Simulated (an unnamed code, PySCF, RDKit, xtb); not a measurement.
**C5H8ClFS: ranking a sample of isomers**

Which of a sample of isomers of C5H8ClFS is the most stable in the gas at 298.15 K, and what are its properties? The sample is small against all isomers, and the most stable one of this formula need not be in it.

The funnel: GFN2-xTB relaxations, single points with a density functional, relaxations at PBE-D3(BJ)/def2-SVP, harmonic vibrations (at GFN2-xTB), and a last energy at a higher level. All values are calculated.

### 1 Possible bonding patterns

Isomers were taken from a list of plausible structures; this is a sample, not all of them. That gives 4 candidates.

| label | SMILES | spin |
| --- | --- | --- |
| c063 | CC[C@H](Cl)C(=S)CF | singlet |
| c417 | CC(=S)[C@H](CF)CCl | singlet |
| c461 | C=C(Cl)S[C@H](F)CC | singlet |
| c680 | FCCC(=S)CCCl | singlet |

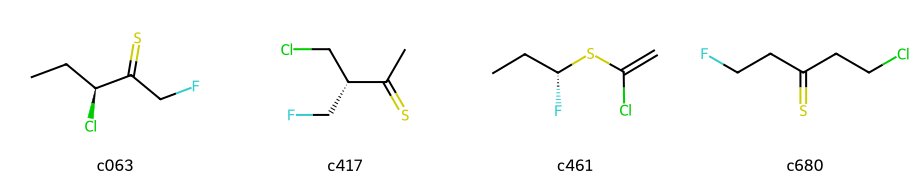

Structural formulas of the candidates.

Candidates are built by distance geometry, with a force field where one applies, in up to four conformers (letters a to d).

### 2 Search with GFN2-xTB

All 16 starts are relaxed the same way. One of them, c063c (taken from a list of plausible isomers, embedded by distance geometry and MMFF94), in full:

Input file start.xyz:

```xyz
16
c063c
C      2.188099     2.190523    -1.792740
C      1.602247     1.997085    -0.448656
C      1.924788     0.610028     0.146194
C      1.660722     0.413130     1.654590
C      2.645727    -0.379954     2.452588
Cl     1.129248    -0.737400    -0.715746
F      3.918878     0.037631     2.302421
S      0.256694     0.970431     2.415229
H      1.774186     1.463487    -2.526693
H      1.944409     3.195899    -2.166518
H      3.256793     2.066110    -1.779214
H      1.955304     2.756447     0.241657
H      0.524862     2.057475    -0.486679
H      3.050984     0.490113     0.038625
H      2.628851    -1.434923     2.093346
H      2.444391    -0.423290     3.517006
```

Started as:

```bash
$ xtb start.xyz --gfn 2 --opt
```

The log of the run, shortened:

```text
* xtb version 6.7.1
[...]
          :  # basis functions                  52          :
[...]
          :  # electrons                        48          :
[...]
          :  Hamiltonian                  GFN2-xTB          :
[...]
          :  net charge                          0          :
          :  unpaired electrons                  0          :
[...]
   *** convergence criteria satisfied after 13 iterations ***
[...]
   *** GEOMETRY OPTIMIZATION CONVERGED AFTER 23 ITERATIONS ***
[...]
   *** convergence criteria satisfied after 3 iterations ***
[...]
         ::                     SUMMARY                     ::
         :::::::::::::::::::::::::::::::::::::::::::::::::::::
         :: total energy             -27.292472162761 Eh    ::
         :: gradient norm              0.000426270468 Eh/a0 ::
         :: HOMO-LUMO gap              1.426382862624 eV    ::
         ::.................................................::
         :: SCC energy               -27.527275841953 Eh    ::
         :: -> isotropic ES            0.021914005032 Eh    ::
         :: -> anisotropic ES          0.000189160676 Eh    ::
         :: -> anisotropic XC          0.006922619530 Eh    ::
         :: -> dispersion             -0.013079538398 Eh    ::
         :: repulsion energy           0.234803679192 Eh    ::
         :: add. restraining           0.000000000000 Eh    ::
         :: total charge               0.000000000000 e     ::
         :::::::::::::::::::::::::::::::::::::::::::::::::::::
[...]
        24        2.0000           -0.3831326             -10.4256 (HOMO)
        25                         -0.3307140              -8.9992 (LUMO)
[...]
     #   Z          covCN         q      C6AA      α(0)
     1   6          3.753    -0.108    22.621     6.782
     2   6          3.828    -0.060    21.640     6.619
     3   6          3.808     0.066    19.470     6.281
     4   6          3.011     0.074    26.320     8.416
     5   6          3.673     0.103    19.102     6.264
     6  17          0.988    -0.171   104.536    15.642
     7   9          0.784    -0.240    11.656     4.033
     8  16          1.083    -0.189   147.154    20.515
     9   1          0.925     0.053     2.288     2.365
    10   1          0.925     0.048     2.342     2.393
    11   1          0.925     0.041     2.431     2.438
    12   1          0.924     0.056     2.242     2.341
    13   1          0.924     0.067     2.121     2.278
    14   1          0.924     0.086     1.916     2.165
[...]
     #   Z sym  total        # sym  WBO       # sym  WBO       # sym  WBO
 ---------------------------------------------------------------------------
     1   6      3.993 --     2      1.018    11      0.987    10      0.986
                             9      0.985
     2   6      3.989 --     1      1.018     3      1.006    13      0.972
                            12      0.965
     3   6      3.934 --     4      1.034     2      1.006    14      0.950
                             6      0.888
     4   6      3.967 --     8      1.822     3      1.034     5      1.024
     5   6      3.905 --     4      1.024    16      0.955     7      0.944
                            15      0.935
     6  17      1.034 --     3      0.888
     7   9      1.014 --     5      0.944
     8  16      2.028 --     4      1.822
     9   1      0.997 --     1      0.985
[...]
molecular dipole:
                 x           y           z       tot (Debye)
 q only:        0.093       0.429      -0.040
   full:        0.234       0.165      -0.123       0.791
molecular quadrupole (traceless):
[...]
          | TOTAL ENERGY              -27.292472162761 Eh   |
          | GRADIENT NORM               0.000426270468 Eh/α |
          | HOMO-LUMO GAP               1.426382862624 eV   |
           -------------------------------------------------
[...]
```

### 3 The minima found

16 of the 16 relaxations converged. 16 distinct structures remain:

| label | start | SMILES after | spin | energy (kcal/mol) |
| --- | --- | --- | --- | --- |
| c417b | drawn | CC(=S)[C@H](CF)CCl | singlet | 0.0 |
| c417a | drawn | CC(=S)[C@H](CF)CCl | singlet | 0.7 |
| c417c | drawn | CC(=S)[C@H](CF)CCl | singlet | 1.2 |
| c417d | drawn | CC(=S)[C@H](CF)CCl | singlet | 1.9 |
| c680b | drawn | FCCC(=S)CCCl | singlet | 2.1 |
| c680a | drawn | FCCC(=S)CCCl | singlet | 2.4 |
| c063c | drawn | CC[C@H](Cl)C(=S)CF | singlet | 2.5 |
| c063d | drawn | CC[C@H](Cl)C(=S)CF | singlet | 2.5 |
| c680d | drawn | FCCC(=S)CCCl | singlet | 2.6 |
| c063b | drawn | CC[C@H](Cl)C(=S)CF | singlet | 3.3 |
| c063a | drawn | CC[C@H](Cl)C(=S)CF | singlet | 3.3 |
| c680c | drawn | FCCC(=S)CCCl | singlet | 3.5 |
| c461d | drawn | C=C(Cl)S[C@H](F)CC | singlet | 8.5 |
| c461b | drawn | C=C(Cl)S[C@H](F)CC | singlet | 8.6 |
| c461a | drawn | C=C(Cl)S[C@H](F)CC | singlet | 8.9 |
| c461c | drawn | C=C(Cl)S[C@H](F)CC | singlet | 10.1 |

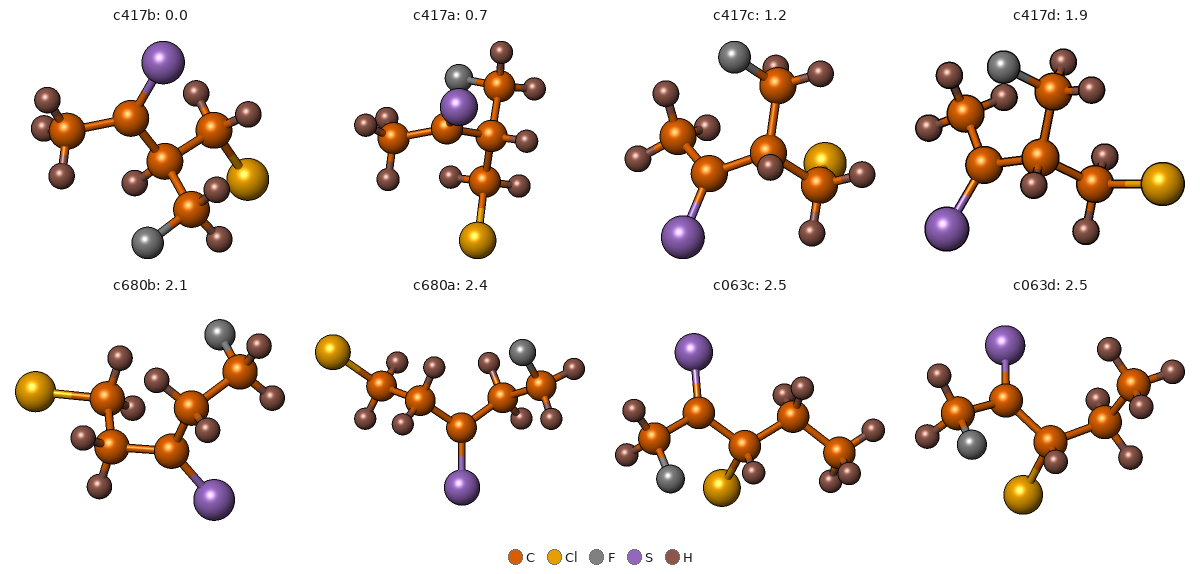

The 8 lowest minima that did not fall apart, with their GFN2-xTB energies in kcal/mol.

### 4 Second filter: single points

A choice of the minima (the low ones first, few conformers of a pattern, up to a cap) and the lowest that fell apart get a single point at r2SCAN-D4/def2-SVP on the tight-binding geometry, and one at HF/STO-3G for comparison. The lowest singlets are also tried as triplets at the same geometry (label ending in t). Within 30 kcal/mol but not screened, among others: c417c, c417d, c680d, c063b, c063a, c680c, c461a, c461c. The first, c417b:

Input file input.yaml:

```yaml
crystal:
  periodic: [false, false, false]
  atoms:
    - {symbol: C, position_ang: [-0.423227, -0.002016, 1.266743]}
    - {symbol: C, position_ang: [0.640448, 0.469793, 0.347033]}
    - {symbol: C, position_ang: [0.382621, 0.284979, -1.127306]}
    - {symbol: C, position_ang: [0.959626, -1.069726, -1.570491]}
    - {symbol: C, position_ang: [1.016469, 1.407405, -1.944323]}
    - {symbol: Cl, position_ang: [0.530954, 1.298804, -3.653592]}
    - {symbol: F, position_ang: [0.272365, -2.096178, -0.979218]}
    - {symbol: S, position_ang: [2.035250, 1.103717, 0.885397]}
    - {symbol: H, position_ang: [-0.108907, 0.090829, 2.302549]}
    - {symbol: H, position_ang: [-0.664088, -1.043331, 1.047760]}
    - {symbol: H, position_ang: [-1.333908, 0.579210, 1.113476]}
    - {symbol: H, position_ang: [-0.697422, 0.261423, -1.309088]}
    - {symbol: H, position_ang: [2.008576, -1.166213, -1.271537]}
    - {symbol: H, position_ang: [0.853473, -1.194318, -2.652107]}
    - {symbol: H, position_ang: [2.103970, 1.353290, -1.907127]}
    - {symbol: H, position_ang: [0.686872, 2.379344, -1.577378]}
basis:
  gaussian:
    orbitals: def2-SVP
hamiltonian:
  xc: r2scan
  dispersion: d4
scf:
  lower_state_search: off
```

Started as:

```bash
$ dft run input.yaml --threads 4 --pin off --max-ram 7830MiB --events-out events.jsonl --progress --plain --runs-dir runs
```

The log of the run, shortened:

```text
Warning: RAYON_NUM_THREADS=4 ignored (pool sized by the plan → 4); use --threads N
Functional definition: r2SCAN
  name "r2SCAN"
[...]
1802 factors; their error is unknown
[...]
mean field -31370.79993863 eV, -1152.8556338529 hartree, gradient 3.4e-6 eV, S^2 0.000000; 0 other end points of the search recorded, 0 dependent functions left out
reference -31370.79994847 eV, -1152.8556342143 hartree; 40, 40 occupied and 120, 120 virtual orbitals, 1802 factors
Total energy: -31370.92424934 eV, -1152.8602021870 hartree
Checks for a lower state left out: stability, starts, cluster_reference, orbital_swaps, neighbouring_geometries, increment
```

Run time: 2.8 s. Hardware: 4 threads of Arm Neoverse V1, shared host; peak memory 0.24 GiB.

Relative energies in kcal/mol, each column from its lowest structure that stays in one piece:

```
 label              SMILES     spin  GFN2-xTB  HF/STO-3G  r2SCAN-D4/def2-SVP
 c417b  CC(=S)[C@H](CF)CCl  singlet       0.0        6.0                 0.0
 c417a  CC(=S)[C@H](CF)CCl  singlet       0.7        6.6                 0.8
 c680b        FCCC(=S)CCCl  singlet       2.1        6.0                 2.6
 c063c  CC[C@H](Cl)C(=S)CF  singlet       2.5        5.5                 2.7
 c063d  CC[C@H](Cl)C(=S)CF  singlet       2.5        5.5                 3.1
 c680a        FCCC(=S)CCCl  singlet       2.4        5.7                 3.3
 c461b  C=C(Cl)S[C@H](F)CC  singlet       8.6        0.0                 7.6
 c461d  C=C(Cl)S[C@H](F)CC  singlet       8.5        1.3                 8.1
c680bt        FCCC(=S)CCCl  triplet         –          –                47.3
c417bt  CC(=S)[C@H](CF)CCl  triplet         –          –                48.0
```

### 5 Relaxing the best candidates

4 candidates are relaxed at PBE-D3(BJ)/def2-SVP (chosen among the lowest in one piece, one conformer a pattern). The first, c417b:

Changes to input.yaml since step 4:

```diff
@@ -22,6 +22,8 @@
     orbitals: def2-SVP
-hamiltonian:
-  xc: r2scan
-  dispersion: d4
 scf:
   lower_state_search: off
+hamiltonian:
+  xc: {name: PBE}
+  dispersion: d3bj
+relax:
+  f_tol: 0.006
```

Started as:

```bash
$ dft run input.yaml --threads 4 --pin off --max-ram 7830MiB --events-out events.jsonl --progress --plain --runs-dir runs
```

The log of the run, shortened:

```text
Warning: RAYON_NUM_THREADS=4 ignored (pool sized by the plan → 4); use --threads N
[...]
Functional definition: PBE
  name "PBE"
[...]
1802 factors; their error is unknown
[...]
mean field -31357.09491604 eV, -1152.3519835622 hartree, gradient 7.1e-6 eV, S^2 0.000000; 0 other end points of the search recorded, 0 dependent functions left out
[...]
reference -31357.09495139 eV, -1152.3519848611 hartree; 40, 40 occupied and 120, 120 virtual orbitals, 1802 factors
relax step   1: F+E_penalty+E_count = -31357.57829705 eV  Δ(F+E_penalty+E_count) = +0.000e0 eV  max|allowed force component| = 8.541e-1 eV/Å  Δτ_max = 0.0000 Å  (22 SCF iters, accepted)
[...]
relax step   3: F+E_penalty+E_count = -31357.68200589 eV  Δ(F+E_penalty+E_count) = -9.359e-3 eV  max|allowed force component| = 1.345e-1 eV/Å  Δτ_max = 0.0358 Å  (22 SCF iters, accepted)
[...]
Atom 7 at     2.038955     1.190035     0.930091 Å, force     0.001930     0.001359     0.000460 eV/Å
Atom 8 at    -0.147444     0.081063     2.338927 Å, force     0.000132     0.000061    -0.000271 eV/Å
Atom 9 at    -0.595814    -1.096697     1.023426 Å, force    -0.000146     0.000308    -0.000178 eV/Å
Atom 10 at    -1.379615     0.494610     1.074385 Å, force     0.000611    -0.000137     0.000252 eV/Å
Atom 11 at    -0.693312     0.302582    -1.301785 Å, force     0.000851     0.000104    -0.000380 eV/Å
Atom 12 at     2.006044    -1.164314    -1.315471 Å, force     0.000184     0.000219     0.000365 eV/Å
Atom 13 at     0.775197    -1.187986    -2.653501 Å, force    -0.000574     0.000466    -0.000830 eV/Å
Atom 14 at     2.146791     1.350356    -1.930784 Å, force    -0.000159    -0.000644    -0.000715 eV/Å
Atom 15 at     0.739532     2.399920    -1.593360 Å, force     0.000174    -0.000686     0.000259 eV/Å
Dipole moment:    -0.207833    -0.000128     0.043542 e Å
Checks for a lower state left out: stability, starts, cluster_reference, orbital_swaps, neighbouring_geometries, increment
```

Wall time 17 s (4 threads of Arm Neoverse V1, shared host); peak memory 0.23 GiB.

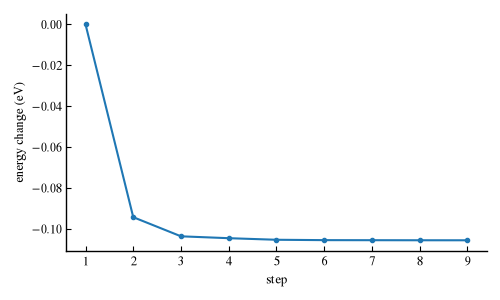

Energy along the run, all evaluated steps.

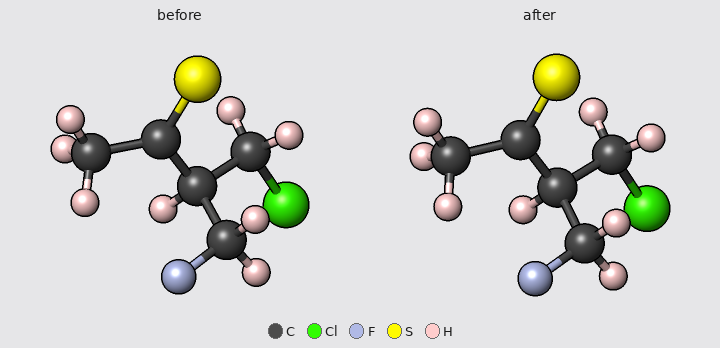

Before and after, at one scale.

After the run. Bond lengths: C1–C2 1.497 Å, C2–C3 1.522 Å, C3–C4 1.541 Å, C3–C5 1.533 Å, C5–Cl6 1.806 Å, C4–F7 1.387 Å, C2–S8 1.646 Å, C1–H9 1.104 Å, C1–H10 1.112 Å, C1–H11 1.112 Å, C3–H12 1.112 Å, C4–H13 1.113 Å, C4–H14 1.111 Å, C5–H15 1.106 Å, C5–H16 1.106 Å. Some angles: C1–C2–C3 115.2°, C1–C2–S8 123.0°, C3–C2–S8 121.7°, C2–C3–C4 110.1°, C2–C3–C5 112.1°, C4–C3–C5 110.3°, C3–C4–F7 111.1°, C3–C5–Cl6 111.6°, C2–C1–H9 111.8°, C2–C1–H10 108.6°.

### 6 Ranking at PBE-D3(BJ)/def2-SVP

```
label     spin  r2SCAN-D4/def2-SVP (kcal/mol)  PBE-D3(BJ)/def2-SVP, relaxed (kcal/mol)  time
c417b  singlet                            0.0                                      0.0  17 s
c680b  singlet                            2.6                                      2.3  25 s
c063c  singlet                            2.7                                      2.4  15 s
c461b  singlet                            7.6                                      6.0  14 s
```

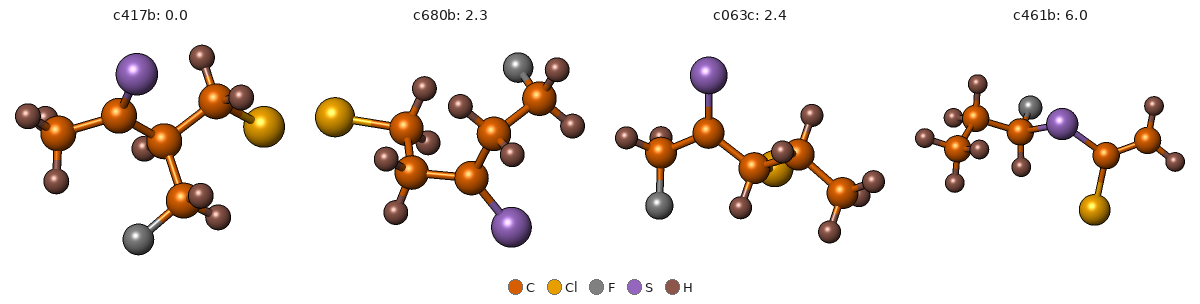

The relaxed structures, with energies at PBE-D3(BJ)/def2-SVP in kcal/mol.

### 7 Harmonic analysis of the finalists

The lowest few in one piece go on as finalists. In this search the thermal terms come from GFN2-xTB at its own nearest minimum. The first, c417b:

Input file start.xyz:

```xyz
16
c417b
C     -0.418001    -0.028050     1.273811
C      0.652601     0.501865     0.370845
C      0.403550     0.299113    -1.116670
C      0.923025    -1.082640    -1.557807
C      1.042762     1.403994    -1.965326
Cl     0.528416     1.296494    -3.693665
F      0.240387    -2.103334    -0.912325
S      2.038955     1.190035     0.930091
H     -0.147444     0.081063     2.338927
H     -0.595814    -1.096697     1.023426
H     -1.379615     0.494610     1.074385
H     -0.693312     0.302582    -1.301785
H      2.006044    -1.164314    -1.315471
H      0.775197    -1.187986    -2.653501
H      2.146791     1.350356    -1.930784
H      0.739532     2.399920    -1.593360
```

Started as:

```bash
$ xtb start.xyz --gfn 2 --ohess tight
```

The log of the run, shortened:

```text
* xtb version 6.7.1
[...]
          :  # basis functions                  52          :
[...]
          :  # electrons                        48          :
[...]
          :  Hamiltonian                  GFN2-xTB          :
[...]
          :  net charge                          0          :
          :  unpaired electrons                  0          :
[...]
   *** convergence criteria satisfied after 14 iterations ***
[...]
   *** GEOMETRY OPTIMIZATION CONVERGED AFTER 9 ITERATIONS ***
[...]
   *** convergence criteria satisfied after 3 iterations ***
[...]
         ::                     SUMMARY                     ::
         :::::::::::::::::::::::::::::::::::::::::::::::::::::
         :: total energy             -27.296429241430 Eh    ::
         :: gradient norm              0.000130927923 Eh/a0 ::
         :: HOMO-LUMO gap              1.614217912203 eV    ::
         ::.................................................::
         :: SCC energy               -27.529655362832 Eh    ::
         :: -> isotropic ES            0.024226646436 Eh    ::
         :: -> anisotropic ES         -0.001246876349 Eh    ::
         :: -> anisotropic XC          0.006865253193 Eh    ::
         :: -> dispersion             -0.013093870768 Eh    ::
         :: repulsion energy           0.233226121403 Eh    ::
         :: add. restraining           0.000000000000 Eh    ::
         :: total charge              -0.000000000000 e     ::
         :::::::::::::::::::::::::::::::::::::::::::::::::::::
[...]
        24        2.0000           -0.3726435             -10.1401 (HOMO)
        25                         -0.3133214              -8.5259 (LUMO)
[...]
molecular dipole:
                 x           y           z       tot (Debye)
 q only:       -0.454       0.047       0.247
   full:       -0.571       0.093       0.060       1.479
molecular quadrupole (traceless):
[...]
          | TOTAL ENERGY              -27.296429242510 Eh   |
          | TOTAL ENTHALPY            -27.166432180850 Eh   |
          | TOTAL FREE ENERGY         -27.213314083751 Eh   |
          | GRADIENT NORM               0.000128594454 Eh/α |
[...]
```

### 8 Thermal terms of the finalists

As xtb prints them, at 298.15 K, with its own treatment of low modes:

```
label              SMILES     spin  lowest mode (cm⁻¹)  zero-point (kcal/mol)  G − E (kcal/mol)
c417b  CC(=S)[C@H](CF)CCl  singlet                  39                   74.9              52.2
c680b        FCCC(=S)CCCl  singlet                  44                   75.4              52.4
c063c  CC[C@H](Cl)C(=S)CF  singlet                  35                   75.0              52.3
c461b  C=C(Cl)S[C@H](F)CC  singlet                  23                   73.9              51.2
```

### 9 Energies at the top level

Each finalist gets a single point at CCSD(T)/def2-SVP + MP2/def2-TZVPP - MP2/def2-SVP.

c417b, CCSD(T)/def2-SVP:

Input file input.yaml:

```yaml
crystal:
  periodic: [false, false, false]
  atoms:
    - {symbol: C, position_ang: [-0.418001, -0.028050, 1.273811]}
    - {symbol: C, position_ang: [0.652601, 0.501865, 0.370845]}
    - {symbol: C, position_ang: [0.403550, 0.299113, -1.116670]}
    - {symbol: C, position_ang: [0.923025, -1.082640, -1.557807]}
    - {symbol: C, position_ang: [1.042762, 1.403994, -1.965326]}
    - {symbol: Cl, position_ang: [0.528416, 1.296494, -3.693665]}
    - {symbol: F, position_ang: [0.240387, -2.103334, -0.912325]}
    - {symbol: S, position_ang: [2.038955, 1.190035, 0.930091]}
    - {symbol: H, position_ang: [-0.147444, 0.081063, 2.338927]}
    - {symbol: H, position_ang: [-0.595814, -1.096697, 1.023426]}
    - {symbol: H, position_ang: [-1.379615, 0.494610, 1.074385]}
    - {symbol: H, position_ang: [-0.693312, 0.302582, -1.301785]}
    - {symbol: H, position_ang: [2.006044, -1.164314, -1.315471]}
    - {symbol: H, position_ang: [0.775197, -1.187986, -2.653501]}
    - {symbol: H, position_ang: [2.146791, 1.350356, -1.930784]}
    - {symbol: H, position_ang: [0.739532, 2.399920, -1.593360]}
basis:
  gaussian: {orbitals: def2-SVP}
correlation: {method: ccsd_t, frozen_orbitals: {F: 1, H: 0, Cl: 5, C: 1, S: 5}}
```

Started as:

```bash
$ dft run input.yaml --threads 4 --pin off --max-ram 7830MiB --events-out events.jsonl --progress --plain --runs-dir runs
```

The log of the run, shortened:

```text
Warning: RAYON_NUM_THREADS=4 ignored (pool sized by the plan → 4); use --threads N
Functional definition: HF
  name "HF"
[...]
1599 factors; integrals over basis functions are off by at most 1.5e-3 eV
[...]
mean field -31291.62467042 eV, -1149.9459964131 hartree, gradient 7.5e-6 eV, S^2 0.000000; 0 other end points of the search recorded, 0 dependent functions left out; unrestricted orbitals would lower it
16 core orbitals not correlated: weight in the atoms' cores, before any rotation towards them, 1.000 or more for the frozen orbitals, at most 0.000 for the correlated occupied ones
reference -31291.62467042 eV, -1149.9459964131 hartree; 24, 24 occupied and 120, 120 virtual orbitals, 1599 factors
second order -31.15116134 eV of doubles, -0.00000000 eV of singles
cycle   1  -32.17917228 eV  change    -1.0e0 eV  update   1.4e-1
[...]
cycle  10  -33.21353778 eV  change   -1.7e-5 eV  update   3.0e-5
perturbative correction -1.07409691 eV, -0.0394723336 hartree
Total energy: -31325.91230512 eV, -1151.2060437471 hartree
```

It took 63 s on 4 threads of Arm Neoverse V1, shared host; peak memory 1.7 GiB.

### 10 c417b at MP2/def2-TZVPP

Changes to input.yaml since step 9:

```diff
@@ -20,3 +20,6 @@
 basis:
-  gaussian: {orbitals: def2-SVP}
-correlation: {method: ccsd_t, frozen_orbitals: {F: 1, H: 0, Cl: 5, C: 1, S: 5}}
+  gaussian:
+    orbitals: def2-TZVPP
+correlation:
+  method: mp2
+  frozen_orbitals: {F: 1, H: 0, Cl: 5, C: 1, S: 5}
```

Started as:

```bash
$ dft run input.yaml --threads 4 --pin off --max-ram 7830MiB --events-out events.jsonl --progress --plain --runs-dir runs
```

The log of the run:

```text
Warning: RAYON_NUM_THREADS=4 ignored (pool sized by the plan → 4); use --threads N
[... 2 set-up lines as earlier in the session ...]
  exchange = exact_x
  correlation = 0
2275 factors; integrals over basis functions are off by at most 1.1e-3 eV
mean field evaluation 1: about -31304.5115 eV, gradient 3.6e1 eV
mean field evaluation 2: about -31304.9324 eV, gradient 3.6e1 eV
mean field evaluation 4: about -31308.7503 eV, gradient 5.2e0 eV
mean field evaluation 8: about -31308.8304 eV, gradient 3.7e-1 eV
mean field evaluation 16: about -31308.8312 eV, gradient 2.0e-6 eV
mean field -31308.83117044 eV, -1150.5783236258 hartree, gradient 2.0e-6 eV, S^2 0.000000; 0 other end points of the search recorded, 0 dependent functions left out; unrestricted orbitals would lower it
16 core orbitals not correlated: weight in the atoms' cores, before any rotation towards them, 1.000 or more for the frozen orbitals, at most 0.000 for the correlated occupied ones
reference -31308.83117044 eV, -1150.5783236258 hartree; 24, 24 occupied and 342, 342 virtual orbitals, 2275 factors
second order -39.64472524 eV of doubles, -0.00000000 eV of singles
Total energy: -31348.47589569 eV, -1152.0352404064 hartree
```

It took 18 s on 4 threads of Arm Neoverse V1, shared host; peak memory 1.6 GiB.

(Part 1 of 2 ends here.)
